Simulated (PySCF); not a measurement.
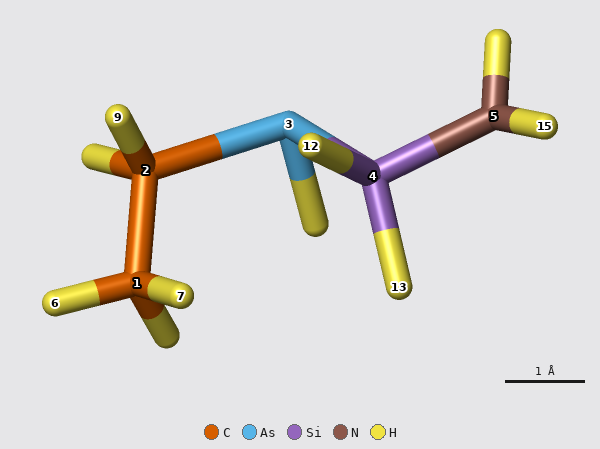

**Figure 1.** The structure as given in the input (stick view, seen at a tilt; atoms are numbered from 1 in the order of the input).

Excited-state calculation of C2H10AsNSi

- system: C2H10AsNSi, SMILES CC[AsH][SiH2]N
- method: TDDFT PBE0/def2-SVPD, vertical, gas phase, core orbitals frozen in the response (PySCF 2.14.0)

The geometry comes from this level: GFN2-xTB.

Output
```
coarse grid: 53944 points
cycle   1  E = -2661.3154179382  dE = -5.671e-01  |g| = 4.713e-01  |ddm| = 4.764e+00
cycle   2  E = -2661.2819605919  dE =  3.346e-02  |g| = 6.026e-01  |ddm| = 1.435e+00
cycle   3  E = -2661.3646936537  dE = -8.273e-02  |g| = 5.981e-02  |ddm| = 7.301e-01
cycle   4  E = -2661.3654828936  dE = -7.892e-04  |g| = 1.800e-02  |ddm| = 1.090e-01
cycle   5  E = -2661.3655542987  dE = -7.141e-05  |g| = 6.700e-03  |ddm| = 2.986e-02
cycle   6  E = -2661.3655657130  dE = -1.141e-05  |g| = 1.645e-03  |ddm| = 1.118e-02
cycle   7  E = -2661.3655664783  dE = -7.653e-07  |g| = 4.264e-04  |ddm| = 2.572e-03
final grid: 112128 points
cycle   8  E = -2661.3656141474  dE = -1.616e-07  |g| = 5.301e-04  |ddm| = 9.530e-03
cycle   9  E = -2661.3656141083  dE =  3.911e-08  |g| = 6.650e-04  |ddm| = 1.605e-03
cycle  10  E = -2661.3656142079  dE = -9.967e-08  |g| = 5.786e-05  |ddm| = 7.879e-04
cycle  11  E = -2661.3656142088  dE = -8.413e-10  |g| = 1.161e-05  |ddm| = 8.924e-05
```

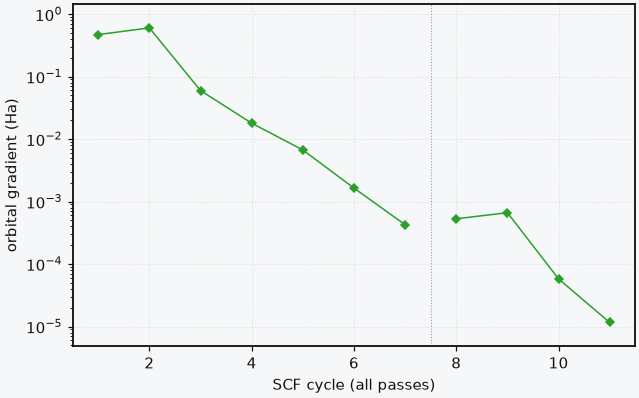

**Figure 2.** Convergence of the self-consistent field: orbital gradient against the SCF cycle. The dotted line marks the change from a coarse to the final integration grid. The first 7 cycles use a coarse grid, the final grid takes over at cycle 8, and the field converges after 11 cycles in all.

```
converged SCF energy = -2661.3656142088

Static polarisability (au): isotropic 93.978, principal 78.711 93.910 109.313

Singlet excitations
state   eV       nm        f      main configurations
  1   5.6771    218.4   0.05727   H->L 0.73, H->L+1 0.20
  2   5.8940    210.4   0.00192   H-1->L 0.56, H->L+1 0.38
  3   6.0323    205.5   0.05269   H->L+1 0.39, H-1->L 0.36, H->L 0.20
  4   6.4678    191.7   0.00393   H-1->L+1 0.94
  5   6.7232    184.4   0.20962   H->L+2 0.78, H->L+3 0.13
  6   6.9545    178.3   0.02081   H->L+3 0.72, H->L+2 0.16

Triplet excitations (Tamm-Dancoff, eV): 4.9157 5.1906
```

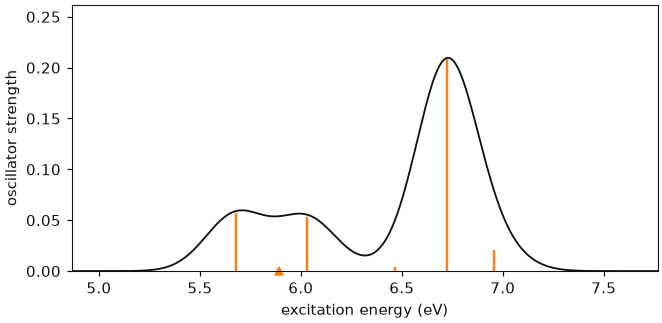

**Figure 3.** Computed excitations as sticks (degenerate states added up, dark ones marked on the axis), with a Gaussian envelope of 0.35 eV full width at half maximum, scaled to the tallest. Of the 6 states the lowest lies at 5.68 eV (f = 0.057); the strongest line is at 6.72 eV, or 184 nm (f = 0.210).

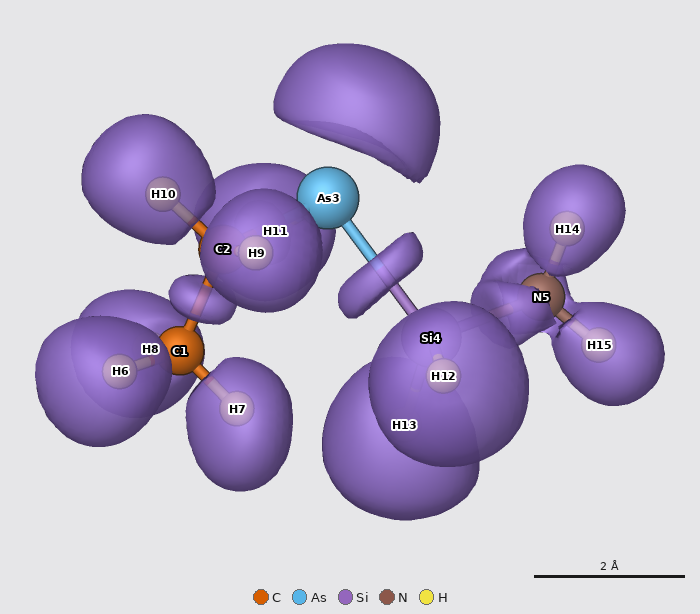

**Figure 4.** Isosurface of the electron localisation function at 0.8 (purple), seen at a tilt. Core shells and regions of very low density are left out. Profiles from the grid: C–C (1.52 Å): the ELF peaks at about 0.95 between the atoms, which marks a shared electron pair. Si–N (1.73 Å): the ELF peaks at about 0.90 between the atoms, which marks a shared but strongly polarised pair.

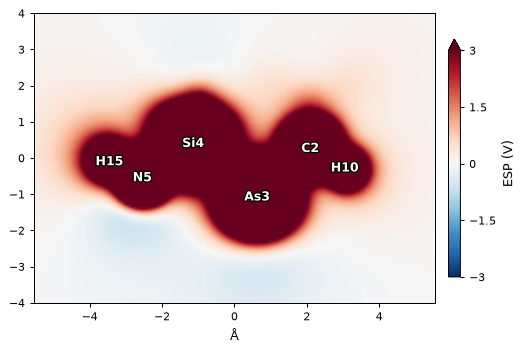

**Figure 5.** Electrostatic potential on the plane of atoms As3, C2 and H10. The section cuts through C, As, Si, N and H sites.

This output came from the following input.

Input file
```
{"job": {"kind": "uv", "xc": "PBE0", "basis": "def2-SVPD", "nstates": 6, "ntriplets": 2}, "charge": 0, "multiplicity": 1}
C     -2.001184    -0.639294     0.075281
C     -1.640870     0.797919    -0.272228
As     0.014698     1.020181    -1.349023
Si     1.444828    -0.203595     0.020562
N      3.025957     0.182948    -0.556430
H     -2.951898    -0.683931     0.607445
H     -1.236841    -1.090914     0.705686
H     -2.092008    -1.239294    -0.830390
H     -1.516455     1.382965     0.645301
H     -2.469003     1.256399    -0.823986
H     -0.267189    -0.155350    -2.248636
H      1.225186     0.137149     1.449328
H      1.408568    -1.671925    -0.048146
H      3.227966     1.138544    -0.806033
H      3.823833    -0.223812    -0.096299
```

The first line tells a small driver script what to run in PySCF; the rest is the geometry in Å.

Run as:
```bash
OMP_NUM_THREADS=1 python <driver script> task.json out
```

Key numbers

- outcome: converged
- total energy: −2661.365614 hartree
- HOMO: −6.89 eV
- LUMO: −0.12 eV
- dipole moment: 0.86 D
- mean polarisability: 93.98 a.u.
- lowest singlet excitation: 5.68 eV
- hardware: 1 CPU thread, shared host
- wall time: 58 s
- peak memory: 0.84 GiB

Spin–orbit coupling is left out, which matters for the heavy atoms.

Hardware used: one thread of Arm Neoverse N1. The machine was shared with other jobs.
